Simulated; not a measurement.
# Mo3W2: from a guess to a relaxed structure, part 2 of 4

Where does this trial cell of Mo3W2 go when cell and atoms are let free?

DFT PBE, scalar-relativistic, plane waves, PAW. Earlier steps stand in the parts before.

## Step 3: A loose first relaxation

input.yaml reads:

```yaml
crystal:
  lattice:
    - [1.46332382, 0.8448504, 11.947989]
    - [-1.46332382, 0.8448504, 11.947989]
    - [0.0, -1.68970081, 11.947989]
  atoms:
    - { symbol: Mo, position: [0.1, 0.1, 0.1] }
    - { symbol: Mo, position: [0.9, 0.9, 0.9] }
    - { symbol: Mo, position: [0.5, 0.5, 0.5] }
    - { symbol: W, position: [0.7, 0.7, 0.7] }
    - { symbol: W, position: [0.3, 0.3, 0.3] }
basis:
  ecutwfc: 420
kpoints:
  mp_grid: { grid: [6, 6, 6] }
hamiltonian:
  xc: pbe
scf:
  occupations: { method: gaussian, width: 0.1 }
  lower_state_search: "off"
output:
  forces: true
  stress: true
  eigenvalues: true
relax:
  adjacent_minimum: "off"
  f_tol: 0.04
  max_steps: 70
  cell: { stress_tol: 0.4 }
```

Command:

```bash
dft run input.yaml --threads 1 --pin off --max-ram 2560MiB --backend cpu --events-out ev --progress --plain --runs-dir out
```

What it wrote:

```text
Warning: RAYON_NUM_THREADS=1 ignored (pool sized by the plan → 1); use --threads N
basis.fft_grid_basis auto: the FFT boxes are laid along the combinations [[1, 0, -1], [0, 1, -1], [0, 0, 1]] of the cell's own vectors, 2.927, 2.927 and 12.067 Å long. The dense box has 20×20×81 points. Along the cell's own vectors, as sized, it would have 81×81×81, 16.40 times as many. Of the 12 symmetry operations that the crystal satisfies within crystal.symmetry.tolerance (time reversal apart; of a slab, those that keep its plane) the dense box along the cell's own vectors carries 12, and the one as laid loses 8 of those. basis.fft_grid_basis: typed keeps the cell's own vectors: state it where this run's energies or levels are differenced outside the engine with another run's, or held beside a run that keeps those vectors.
Engine: dft, x86_64-unknown-linux-gnu
Pseudopotentials: kind: paw
Pseudopotential: Mo, paw, valence charge 14, recommended cutoff 420 eV (normal), Mo.paw
Pseudopotential: W, paw, valence charge 14, recommended cutoff 420 eV (normal), W.paw
Functional definition: PBE
  parameter kappa = 0.804
  parameter beta = 0.06672455060314922
  exchange = pbe_x(kappa = kappa, mu = beta*pi^2/3)
  correlation = pbe_c(beta = beta)
Crystal: 5 atoms, lattice volume = 88.627 Å³
Basis set: ecut = 420 eV, 1719 PW (Γ), FFT grids on a1−a3, a2−a3, a3, exchange–correlation on 40×40×162 points (8 copies of the dense FFT grid, shifted against one another)
Bands: 42, of which v1, the nominal top of the filled ones, is band 35 counted from 1 (34 counted from 0)
Symmetry: 12 space group operations
Space group: R-3m (ITA 166), of the structure as read, at distance tolerance 4.5e-5 Å
k-points: 32 of 216
Non-local potential: Mo, projectors of the file, l = 0: 3, l = 1: 2, l = 2: 2, l = 3: 1
Non-local potential: W, projectors of the file, l = 0: 3, l = 1: 2, l = 2: 2, l = 3: 1
PAW form: soft (Blöchl's): semilocal exchange-correlation on the pseudo side does not see the compensation charge
PAW one-centre angular grid: Mo, 590 points (default); XC on 64 Gauss nodes
PAW one-centre angular grid: W, 590 points (default); XC on 64 Gauss nodes
Initial density: superposition of atomic densities (neutral atoms: chi_scale 0, normalization atom), corrected by the library's trained network
Initial wavefunctions: pseudopotential atomic-orbital guess
Functional: x = pbe(κ = 0.804, μ = 0.2195149727645171), c = pbe(β = 0.06672455060314922)
SCF iter   1: F=—  HF=-35635.049930 eV  |F-HF|=—  |Δ(HF+E_count)|=         —  Δρ=1.82e-2  dr2=5.00e0  ethr=1.77e-3  ⟨swp⟩=4.1  Hψ=5030  notcnv=0
preconditioner: auto → Kerker (q_TF=auto, 2.623 Å⁻¹)  [metal: Δε(μ)=0.017 eV  Ē_g=3.664 eV  σ=0.100 eV  W_gap=0.09  n_scr=26 (ndim 8)  ℏωp=21.6 eV  f_vac=0.000  D(μ)=6.93/eV (n_scr^D=80)]
SCF iter   2: F=—  HF=-35634.975863 eV  |F-HF|=—  |Δ(HF+E_count)|=   7.41e-2  Δρ=8.16e-3  dr2=1.13e0  ethr=1.77e-3  ⟨swp⟩=1.0  Hψ=1600  notcnv=0  defer=1
SCF iter   3: F=—  HF=-35634.955274 eV  |F-HF|=—  |Δ(HF+E_count)|=   2.06e-2  Δρ=8.72e-4  dr2=2.22e-3  ethr=1.61e-3  ⟨swp⟩=1.0  Hψ=1310  notcnv=0  defer=1
SCF iter   4: F=—  HF=-35634.955037 eV  |F-HF|=—  |Δ(HF+E_count)|=   2.37e-4  Δρ=2.11e-4  dr2=2.89e-4  ethr=3.17e-6  ⟨swp⟩=2.3  Hψ=1609  notcnv=0  defer=2
SCF iter   5: F=—  HF=-35634.955025 eV  |F-HF|=—  |Δ(HF+E_count)|=   1.24e-5  Δρ=6.46e-5  dr2=8.07e-6  ethr=4.13e-7  ⟨swp⟩=1.0  Hψ=1310  notcnv=0  defer=2
SCF iter   6: F=—  HF=-35634.954980 eV  |F-HF|=—  |Δ(HF+E_count)|=   4.45e-5  Δρ=1.63e-5  dr2=5.80e-7  ethr=1.15e-8  ⟨swp⟩=2.2  Hψ=1713  notcnv=0  defer=9
SCF iter   7: F=-35634.954980 eV  HF=-35634.954980 eV  |F-HF|=1.49e-8  |Δ(HF+E_count)|=   3.97e-8  Δρ=3.26e-6  dr2=2.04e-8  ethr=1.43e-10  ⟨swp⟩=7.4  Hψ=4814  notcnv=0
SCF 1 converged in 7 iterations: F = -35634.954980 eV  dr2 = 2.04e-8
relax step   1: F+E_penalty+E_count = -35634.95498019 eV  Δ(F+E_penalty+E_count) = +0.000e0 eV  max|allowed force component| = 1.332e-1 eV/Å  Δτ_max = 0.0000 Å  P = -19.133 GPa  Ω = 88.627 Å³  (7 SCF iters, dr2 threshold 1.00e-7 eV, accepted)
Crystal: 5 atoms, lattice volume = 76.440 Å³
Basis set: ecut = 420 eV, 1513 PW (Γ), FFT grids on a1−a3, a2−a3, a3, exchange–correlation on 40×40×162 points (8 copies of the dense FFT grid, shifted against one another)
Initial density: handed on by an earlier stage of this run
Initial wavefunctions: those handed on with the density
SCF iter   1: F=—  HF=-35635.373411 eV  |F-HF|=—  |Δ(HF+E_count)|=         —  Δρ=2.23e-2  dr2=6.93e0  ethr=3.10e-3  ⟨swp⟩=11.1  Hψ=6221  notcnv=0
preconditioner: auto → Kerker (q_TF=auto, 2.689 Å⁻¹)  [metal: Δε(μ)=0.009 eV  Ē_g=4.341 eV  σ=0.100 eV  W_gap=0.05  n_scr=20 (ndim 8)  ℏωp=23.3 eV  f_vac=0.000  D(μ)=5.52/eV (n_scr^D=66)]
SCF iter   2: F=—  HF=-35635.258249 eV  |F-HF|=—  |Δ(HF+E_count)|=   1.15e-1  Δρ=1.12e-2  dr2=1.98e0  ethr=3.10e-3  ⟨swp⟩=1.0  Hψ=1600  notcnv=0
SCF iter   3: F=—  HF=-35635.215585 eV  |F-HF|=—  |Δ(HF+E_count)|=   4.27e-2  Δρ=2.47e-3  dr2=1.37e-2  ethr=2.82e-3  ⟨swp⟩=1.1  Hψ=1307  notcnv=0
SCF iter   4: F=—  HF=-35635.214768 eV  |F-HF|=—  |Δ(HF+E_count)|=   8.18e-4  Δρ=7.58e-4  dr2=7.48e-3  ethr=1.96e-5  ⟨swp⟩=1.8  Hψ=1606  notcnv=0  defer=9
SCF iter   5: F=—  HF=-35635.214593 eV  |F-HF|=—  |Δ(HF+E_count)|=   1.74e-4  Δρ=2.62e-4  dr2=1.11e-3  ethr=1.07e-5  ⟨swp⟩=1.0  Hψ=1304  notcnv=0  defer=9
SCF iter   6: F=—  HF=-35635.214562 eV  |F-HF|=—  |Δ(HF+E_count)|=   3.13e-5  Δρ=5.45e-5  dr2=3.87e-5  ethr=1.58e-6  ⟨swp⟩=1.0  Hψ=1304  notcnv=0  defer=9
SCF iter   7: F=—  HF=-35635.214556 eV  |F-HF|=—  |Δ(HF+E_count)|=   6.51e-6  Δρ=7.34e-6  dr2=1.02e-7  ethr=7.14e-10  ⟨swp⟩=10.2  Hψ=5909  notcnv=0
SCF iter   8: F=-35635.214556 eV  HF=-35635.214556 eV  |F-HF|=4.14e-9  |Δ(HF+E_count)|=   1.59e-8  Δρ=1.05e-6  dr2=4.55e-9  ethr=1.46e-10  ⟨swp⟩=2.0  Hψ=3925  notcnv=0
the search or the solves at the SCF's close seem to have found levels that the self-consistency loop had missed (the run counts 1). By its estimate they hold under 1e-12 electrons; where the run keeps them, the occupations were computed again with them
SCF 2 converged in 8 iterations: F = -35635.214556 eV  dr2 = 4.55e-9
relax step   2: F+E_penalty+E_count = -35635.21455555 eV  Δ(F+E_penalty+E_count) = -2.596e-1 eV  max|allowed force component| = 3.041e-1 eV/Å  Δτ_max = 0.0148 Å  P = +17.376 GPa  Ω = 76.440 Å³  energy of the carried Pulay correction = +3.580e-3 eV  (8 SCF iters, dr2 threshold 5.00e-7 eV, accepted)
Crystal: 5 atoms, lattice volume = 81.722 Å³
Basis set: ecut = 420 eV, 1617 PW (Γ), FFT grids on a1−a3, a2−a3, a3, exchange–correlation on 40×40×162 points (8 copies of the dense FFT grid, shifted against one another)
iter 1 solved again at ethr=1.17e-3 eV; its pass at ethr=3.10e-3 eV (dr2=8.21e-1 eV) is discarded
SCF iter   1: F=—  HF=-35635.470664 eV  |F-HF|=—  |Δ(HF+E_count)|=         —  Δρ=7.53e-3  dr2=8.23e-1  ethr=1.17e-3  ⟨swp⟩=1.0  Hψ=7546  notcnv=0
preconditioner: auto → Kerker (q_TF=auto, 2.659 Å⁻¹)  [metal: Δε(μ)=0.019 eV  Ē_g=4.057 eV  σ=0.100 eV  W_gap=0.11  n_scr=26 (ndim 8)  ℏωp=22.5 eV  f_vac=0.000  D(μ)=6.98/eV (n_scr^D=80)]
SCF iter   2: F=—  HF=-35635.458824 eV  |F-HF|=—  |Δ(HF+E_count)|=   1.18e-2  Δρ=3.80e-3  dr2=2.22e-1  ethr=1.17e-3  ⟨swp⟩=1.0  Hψ=1344  notcnv=0
SCF iter   3: F=—  HF=-35635.454100 eV  |F-HF|=—  |Δ(HF+E_count)|=   4.72e-3  Δρ=6.00e-4  dr2=5.22e-4  ethr=3.18e-4  ⟨swp⟩=1.0  Hψ=1344  notcnv=0
SCF iter   4: F=—  HF=-35635.454050 eV  |F-HF|=—  |Δ(HF+E_count)|=   4.99e-5  Δρ=1.20e-4  dr2=1.25e-5  ethr=7.45e-7  ⟨swp⟩=2.1  Hψ=1770  notcnv=0
SCF iter   5: F=—  HF=-35635.454024 eV  |F-HF|=—  |Δ(HF+E_count)|=   2.56e-5  Δρ=2.98e-5  dr2=6.23e-7  ethr=1.78e-8  ⟨swp⟩=2.0  Hψ=1847  notcnv=0
SCF iter   6: F=-35635.454024 eV  HF=-35635.454024 eV  |F-HF|=7.94e-9  |Δ(HF+E_count)|=   1.14e-7  Δρ=6.83e-6  dr2=3.11e-8  ethr=7.14e-10  ⟨swp⟩=8.3  Hψ=5243  notcnv=0
SCF 3 converged in 6 iterations: F = -35635.454024 eV  dr2 = 3.11e-8
relax step   3: F+E_penalty+E_count = -35635.45402427 eV  Δ(F+E_penalty+E_count) = -2.395e-1 eV  max|allowed force component| = 1.477e-1 eV/Å  Δτ_max = 0.0127 Å  P = -2.086 GPa  Ω = 81.722 Å³  energy of the carried Pulay correction = +1.966e-3 eV  (6 SCF iters, dr2 threshold 5.00e-7 eV, accepted)
[... from here on, the SCF cycles and remarks between the steps are left out ...]
relax step   4: F+E_penalty+E_count = -35635.46152091 eV  Δ(F+E_penalty+E_count) = -7.497e-3 eV  max|allowed force component| = 9.753e-2 eV/Å  Δτ_max = 0.0106 Å  P = -0.236 GPa  Ω = 81.122 Å³  energy of the carried Pulay correction = +2.144e-3 eV  (6 SCF iters, dr2 threshold 5.00e-7 eV, accepted)
relax step   5: F+E_penalty+E_count = -35635.46335845 eV  Δ(F+E_penalty+E_count) = -1.838e-3 eV  max|allowed force component| = 3.131e-2 eV/Å  Δτ_max = 0.0113 Å  P = +0.255 GPa  Ω = 80.961 Å³  energy of the carried Pulay correction = +2.192e-3 eV  (6 SCF iters, dr2 threshold 5.00e-7 eV, accepted)
relax step   6: F+E_penalty+E_count = -35635.46434342 eV  Δ(F+E_penalty+E_count) = -9.850e-4 eV  max|allowed force component| = 1.715e-2 eV/Å  Δτ_max = 0.0077 Å  P = +0.190 GPa  Ω = 80.978 Å³  energy of the carried Pulay correction = +2.187e-3 eV  (6 SCF iters, dr2 threshold 5.00e-7 eV, accepted)
relax step   7: F+E_penalty+E_count = -35635.44042456 eV  Δ(F+E_penalty+E_count) = +2.392e-2 eV  max|allowed force component| = 9.437e-1 eV/Å  Δτ_max = 0.0989 Å  P = -0.234 GPa  Ω = 81.190 Å³  energy of the carried Pulay correction = +2.124e-3 eV  (6 SCF iters, dr2 threshold 5.00e-7 eV, rejected (line search))
relax step   8: F+E_penalty+E_count = -35635.47235220 eV  Δ(F+E_penalty+E_count) = -8.009e-3 eV  max|allowed force component| = 1.915e-1 eV/Å  Δτ_max = 0.0205 Å  P = -0.130 GPa  Ω = 81.082 Å³  energy of the carried Pulay correction = +2.156e-3 eV  (7 SCF iters, accepted)
relax step   9: F+E_penalty+E_count = -35635.52491167 eV  Δ(F+E_penalty+E_count) = -5.256e-2 eV  max|allowed force component| = 8.021e-1 eV/Å  Δτ_max = 0.0425 Å  P = -0.872 GPa  Ω = 81.316 Å³  energy of the carried Pulay correction = +2.086e-3 eV  (6 SCF iters, dr2 threshold 5.00e-7 eV, accepted)
relax step  10: F+E_penalty+E_count = -35635.68367678 eV  Δ(F+E_penalty+E_count) = -1.588e-1 eV  max|allowed force component| = 1.103e0 eV/Å  Δτ_max = 0.0114 Å  P = +0.259 GPa  Ω = 81.235 Å³  energy of the carried Pulay correction = +2.110e-3 eV  (6 SCF iters, dr2 threshold 5.00e-7 eV, accepted)
relax step  11: F+E_penalty+E_count = -35635.69871848 eV  Δ(F+E_penalty+E_count) = -1.504e-2 eV  max|allowed force component| = 3.730e-1 eV/Å  Δτ_max = 0.0943 Å  P = +2.967 GPa  Ω = 81.053 Å³  energy of the carried Pulay correction = +2.164e-3 eV  (6 SCF iters, dr2 threshold 5.00e-7 eV, accepted)
relax step  12: F+E_penalty+E_count = -35635.78854993 eV  Δ(F+E_penalty+E_count) = -8.983e-2 eV  max|allowed force component| = 5.576e-1 eV/Å  Δτ_max = 0.0774 Å  P = +0.097 GPa  Ω = 81.491 Å³  energy of the carried Pulay correction = +2.034e-3 eV  (6 SCF iters, dr2 threshold 5.00e-7 eV, accepted)
relax step  13: F+E_penalty+E_count = -35635.82761854 eV  Δ(F+E_penalty+E_count) = -3.907e-2 eV  max|allowed force component| = 8.694e-2 eV/Å  Δτ_max = 0.0578 Å  P = -1.875 GPa  Ω = 82.188 Å³  energy of the carried Pulay correction = +1.828e-3 eV  (6 SCF iters, dr2 threshold 5.00e-7 eV, accepted)
relax step  14: F+E_penalty+E_count = -35635.83335324 eV  Δ(F+E_penalty+E_count) = -5.735e-3 eV  max|allowed force component| = 5.606e-2 eV/Å  Δτ_max = 0.0081 Å  P = +1.030 GPa  Ω = 81.171 Å³  energy of the carried Pulay correction = +2.129e-3 eV  (6 SCF iters, dr2 threshold 5.00e-7 eV, accepted)
relax step  15: F+E_penalty+E_count = -35635.83463854 eV  Δ(F+E_penalty+E_count) = -1.285e-3 eV  max|allowed force component| = 1.505e-2 eV/Å  Δτ_max = 0.0052 Å  P = -0.139 GPa  Ω = 81.540 Å³  energy of the carried Pulay correction = +2.019e-3 eV  (6 SCF iters, dr2 threshold 5.00e-7 eV, accepted)
Basis set: ecut = 420 eV, 1559 PW (Γ), FFT grids on a1−a3, a2−a3, a3, exchange–correlation on 48×48×144 points (8 copies of the dense FFT grid, shifted against one another)
Initial wavefunctions: pseudopotential atomic-orbital guess (no wavefunctions were taken with the density)
iter 1 solved again at ethr=1.82e-8 eV; its pass at ethr=3.10e-3 eV (dr2=1.27e-5 eV) is discarded
SCF iter   1: F=—  HF=-35635.833283 eV  |F-HF|=—  |Δ(HF+E_count)|=         —  Δρ=2.54e-4  dr2=5.55e-6  ethr=1.82e-8  ⟨swp⟩=3.4  Hψ=9028  notcnv=0
preconditioner: auto → Kerker (q_TF=auto, 2.660 Å⁻¹)  [metal: Δε(μ)=0.025 eV  Ē_g=4.233 eV  σ=0.100 eV  W_gap=0.14  n_scr=32 (ndim 8)  ℏωp=22.5 eV  f_vac=0.000  D(μ)=3.77/eV (n_scr^D=38)]
SCF iter   2: F=—  HF=-35635.833315 eV  |F-HF|=—  |Δ(HF+E_count)|=   3.20e-5  Δρ=1.33e-4  dr2=1.47e-6  ethr=7.92e-9  ⟨swp⟩=1.0  Hψ=1344  notcnv=0
SCF iter   3: F=—  HF=-35635.833320 eV  |F-HF|=—  |Δ(HF+E_count)|=   5.42e-6  Δρ=6.33e-6  dr2=8.79e-9  ethr=2.10e-9  ⟨swp⟩=2.8  Hψ=2494  notcnv=0
iter 4 did not close the SCF: its close was put off for the readings that it lacked (scf_convergence_deferred on its scf_iter line)
SCF iter   4: F=-35635.833320 eV  HF=-35635.833320 eV  |F-HF|=2.18e-11  |Δ(HF+E_count)|=   4.79e-9  Δρ=6.86e-7  dr2=2.12e-10  ethr=1.26e-11  ⟨swp⟩=2.1  Hψ=1953  notcnv=0
iter 5 did not close the SCF: its close was put off for the readings that it lacked (scf_convergence_deferred on its scf_iter line)
SCF iter   5: F=-35635.833320 eV  HF=-35635.833320 eV  |F-HF|=7.28e-12  |Δ(HF+E_count)|=  2.91e-11  Δρ=9.56e-8  dr2=6.13e-12  ethr=1.00e-12  ⟨swp⟩=1.0  Hψ=1344  notcnv=0
SCF iter   6: F=-35635.833320 eV  HF=-35635.833320 eV  |F-HF|=7.28e-12  |Δ(HF+E_count)|=  1.46e-11  Δρ=2.15e-8  dr2=8.55e-13  ethr=1.00e-12  ⟨swp⟩=1.4  Hψ=2833  notcnv=0
SCF 16 converged in 6 iterations: F = -35635.833320 eV  dr2 = 8.55e-13
relax step  16: F+E_penalty+E_count = -35635.83332015 eV  Δ(F+E_penalty+E_count) = +1.318e-3 eV  max|allowed force component| = 1.505e-2 eV/Å  Δτ_max = 0.0000 Å  P = -0.141 GPa  Ω = 81.540 Å³  stress off target by 3.55e-1 GPa  SCF on the basis re-selected at this cell (its energy is not comparable with the rows above)  (6 SCF iters)
basis re-selected at this cell: Δ(F+E_penalty+E_count) = +1.318e-3 eV, ΔP = -0.002 GPa vs the last step (what re-selecting the basis moved, of the pressure what is left beyond the Pulay correction that the steps carried, after the strain that the cell walked since its last selection, with what the two solves' SCF thresholds leave and, on support functions, any second-order correction that the steps lacked; it is no measure of the basis error at this ecutwfc). The dense FFT grid was sized anew with the basis: this SCF ran on 24×24×72 points, the steps before it on 20×20×81, so part of this shift can come from that change (see relax.cell in the input reference). This SCF's stress stands 3.55e-1 GPa from its target on what of the cell is left free (relax.cell.stress_tol is 4.00e-1 GPa) and its largest allowed force component is 1.51e-2 eV/Å (relax.f_tol is 4.00e-2 eV/Å): within both
SCF converged after 6 iterations
Free energy (F): -35635.833320 eV
Harris-Foulkes:  -35635.833320 eV  (|F-HF|=7.28e-12)
Internal energy: -35635.814458 eV  (E = F + TS)
E sigma→0 (E₀):  -35635.823889 eV
Entropy (-TS):   -0.018863 eV (-3.773 meV/atom)
Fermi energy:    20.673254 eV
--- Per-component energies (eV) ---
  E_band       = -382.251643
  E_kinetic    = 2220.901121
  E_local      = -3732.841376  (includes V_loc(G=0)·N_el)
  E_nonlocal   = 431.468487
  E_hartree    = 1271.500828
  E_xc         = -1082.835476
  E_vxc        = -1162.656384  (∫ρ·V_xc dr)
  E_paw        = -26729.052856  (= ΣΔE_a)
  E_vpaw       = -682.125148  (= ΣTr[D̂ρ^β])
  E_aug_tail   = 0.000007  (compensation charges beyond the density's cutoff)
  E_ewald      = -8014.955192
  E_smearing   = -0.018863  (= −TS)
  E_closure    = 0.000000  (closes the sum)
  Σ components = -35635.833320   (vs F -35635.833320, Δ=0.00e0)
--- Forces (eV/Å), atoms counted from 1 ---
  atom   1  Mo     0.00000000    -0.00000000     0.00125122
  atom   2  Mo    -0.00000000     0.00000000    -0.00125122
  atom   3  Mo     0.00000000     0.00000000     0.00000000
  atom   4  W      0.00000000     0.00000000    -0.01505216
  atom   5  W     -0.00000000    -0.00000000     0.01505216
  max |Σ_I F_I| component: 1.73e-18 eV/Å
--- Stress (GPa, compression-positive) ---
       -0.034571       0.000000       0.000000
        0.000000      -0.034571       0.000000
        0.000000       0.000000      -0.354592
  P = ⅓ Tr σ = -0.1412 GPa (-1.412 kbar)
--- Band table (eV; the first three rows and the last of 32) ---
  k-point 0: bands = ["-53.1761", "-53.0879", "-40.3357", "-40.1821", "-40.0701", "-17.8244", "-17.1884", "-17.1884", "-17.1113", "-17.0391", "-17.0391", "-14.8782", "-14.2777", "-14.1011", "-14.1011", "-13.9543", "-13.9543", "-13.8480", "-13.8480", "-13.7165", "12.3529", "14.4503", "14.7762", "15.6389", "15.8276", "18.6700", "18.6700", "19.1030", "19.1030", "19.2171", "19.2171", "19.8880", "19.8880", "19.9068", "19.9254", "19.9441", "19.9441", "21.4964", "21.6943", "21.6943", "21.7818", "21.7818"]
  k-point 1: bands = ["-53.1614", "-53.0836", "-40.3015", "-40.1628", "-40.0661", "-17.7813", "-17.3946", "-17.2359", "-17.1738", "-17.0608", "-17.0606", "-14.8318", "-14.4218", "-14.1586", "-14.1531", "-14.1125", "-13.9894", "-13.9325", "-13.8618", "-13.7237", "13.2366", "15.1383", "15.4726", "16.2130", "16.5213", "18.0474", "18.2813", "18.4103", "18.5932", "18.6403", "18.9804", "19.6685", "19.6872", "20.0047", "20.2842", "20.4052", "20.5050", "20.7819", "21.0177", "21.1875", "21.5209", "21.8721"]
  k-point 2: bands = ["-53.1289", "-53.0780", "-40.2243", "-40.1240", "-40.0667", "-17.7567", "-17.6913", "-17.3412", "-17.3251", "-17.1085", "-17.0990", "-14.7840", "-14.7157", "-14.3911", "-14.2723", "-14.2640", "-14.0597", "-13.9792", "-13.8966", "-13.8080", "14.9628", "15.6892", "16.0699", "16.1617", "16.7505", "17.2497", "17.6659", "18.2542", "18.3444", "18.8284", "19.0292", "19.3764", "19.6062", "20.4158", "20.5914", "20.6069", "21.1417", "21.2307", "21.9392", "22.4425", "22.7102", "22.9039"]
  k-point 31: bands = ["-53.1761", "-53.0879", "-40.3356", "-40.1821", "-40.0701", "-17.8252", "-17.1884", "-17.1884", "-17.1095", "-17.0391", "-17.0391", "-14.8882", "-14.2617", "-14.1012", "-14.1012", "-13.9541", "-13.9541", "-13.8481", "-13.8481", "-13.7236", "12.4695", "13.8420", "15.1570", "15.8222", "15.8789", "18.9164", "18.9164", "18.9682", "18.9682", "19.1399", "19.1399", "19.7532", "19.7532", "19.7930", "19.7930", "20.1041", "20.1381", "20.8491", "20.9519", "22.2641", "22.2641", "22.4358"]
--- Relaxed structure (15 steps of the walk, 14 accepted, 1 SCFs on fresh bases) ---
  F+E_penalty+E_count = -35635.83332015 eV   max|allowed force component| = 1.505e-2 eV/Å   (the final SCF, on the basis selected at the relaxed cell)
  cell:  # Å, volume = 81.5405 Å³
    - [1.4961936585003577, 0.8638278100282241, 10.51494485197358]
    - [-1.4961936585003577, 0.8638278100282241, 10.51494485197358]
    - [-2.795484242189924e-32, -1.7276556244567463, 10.514944851612084]
  atoms:
    - { symbol: Mo, position: [0.1005714162082169, 0.1005714162082169, 0.10057141620821691] }
    - { symbol: Mo, position: [0.8994285837917829, 0.8994285837917829, 0.8994285837917833] }
    - { symbol: Mo, position: [0.4999999999999999, 0.4999999999999999, 0.5] }
    - { symbol: W, position: [0.7003957523792907, 0.7003957523792907, 0.7003957523792907] }
    - { symbol: W, position: [0.29960424762070914, 0.29960424762070914, 0.29960424762070914] }
```

Wall time 54 s (1 thread of Intel Xeon 6975P-C (Granite Rapids), shared host); peak memory 0.44 GiB.

The steps of the relaxation:

| step | energy from step 1 (eV/cell) | largest force component (eV/Å) | pressure (GPa) | volume (Å³) |
| --- | --- | --- | --- | --- |
| 1 | 0.0000 | 0.1332 | -19.13 | 88.63 |
| 2 | -0.2596 | 0.3041 | 17.38 | 76.44 |
| 3 | -0.4990 | 0.1477 | -2.09 | 81.72 |
| 4 | -0.5065 | 0.0975 | -0.24 | 81.12 |
| 5 | -0.5084 | 0.0313 | 0.25 | 80.96 |
| 6 | -0.5094 | 0.0171 | 0.19 | 80.98 |
| 7 | -0.4854 | 0.9437 | -0.23 | 81.19 |
| 8 | -0.5174 | 0.1915 | -0.13 | 81.08 |
| 9 | -0.5699 | 0.8021 | -0.87 | 81.32 |
| 10 | -0.7287 | 1.1032 | 0.26 | 81.23 |
| 11 | -0.7437 | 0.3730 | 2.97 | 81.05 |
| 12 | -0.8336 | 0.5576 | 0.10 | 81.49 |
| 13 | -0.8726 | 0.0869 | -1.87 | 82.19 |
| 14 | -0.8784 | 0.0561 | 1.03 | 81.17 |
| 15 | -0.8797 | 0.0151 | -0.14 | 81.54 |
| 16 | -0.8783 | 0.0151 | -0.14 | 81.54 |

Step 1 is the start. Step 16 repeats the geometry before it on a plane-wave basis chosen anew for that cell, so its energy need not be comparable with the rows above. Step 7 was tried and not accepted.

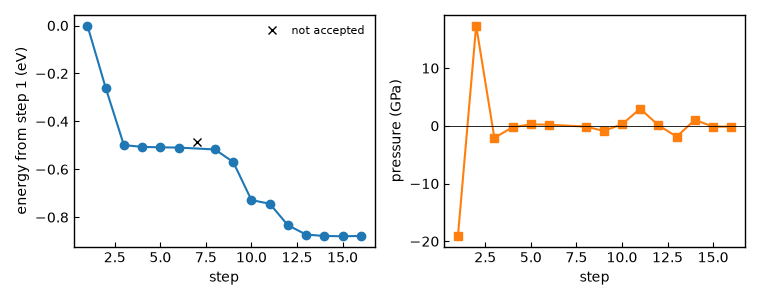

Energy and pressure along the relaxation.

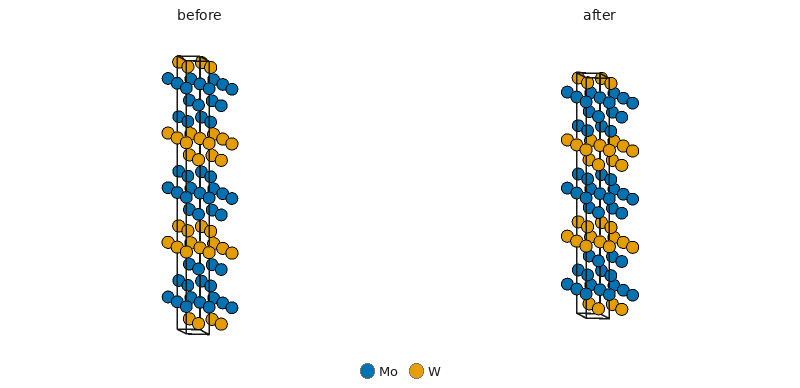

The structure before (left) and after (right) the relaxation, drawn at the same scale.

Lengths and angles in the start's conventional setting:

|  | before | after | change |
| --- | --- | --- | --- |
| a (Å) | 2.927 | 2.992 | +2.2 % |
| b (Å) | 2.927 | 2.992 | +2.2 % |
| c (Å) | 35.844 | 31.545 | -12.0 % |
| volume (Å³/atom) | 17.73 | 16.31 | -8.0 % |
| shortest distance (Å) | 2.927 | 2.708 | -7.5 % |
| space group (0.01 Å) | R-3m | R-3m | same |

Forces and stress were held to the start's 12 operations: a distortion of lower symmetry was not tested.

(Part 2 of 4 ends here.)
